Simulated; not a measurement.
# A vibronic line shape

A model of a colour centre with displaced harmonic modes; the modes are chosen for illustration and stand for no material. The left panel shows six vibrations and how strongly an electronic transition excites each, the right one the spectrum that follows at 4 K. The transition without any vibration lies at 5.995 eV (dashed).

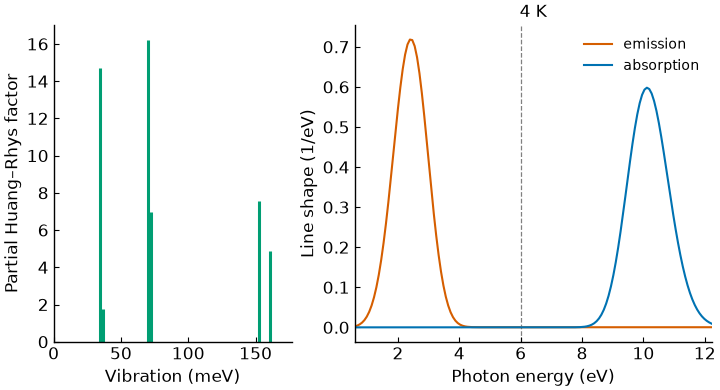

The Huang–Rhys factors add up to 52.04, the mean number of quanta that the transition leaves behind at low temperature. The mode at 152.7 meV carries the largest part of the relaxation energy, which is 4.14 eV in all. At absolute zero the zero-phonon line has a share exp(−52.04) = 2.5 × 10⁻²³ of the line shape, before the factor of the photon energy that emission and absorption add, so the spectrum is all sideband. Emission peaks at 2.390 eV and absorption at 10.112 eV, on either side of the zero-phonon line.

Unless a measurement is named, the values are calculated.

Cost of the run (sum-sidebands (post-processing)): 0.83 s of wall time on 1 thread of Arm Neoverse N1, shared host.
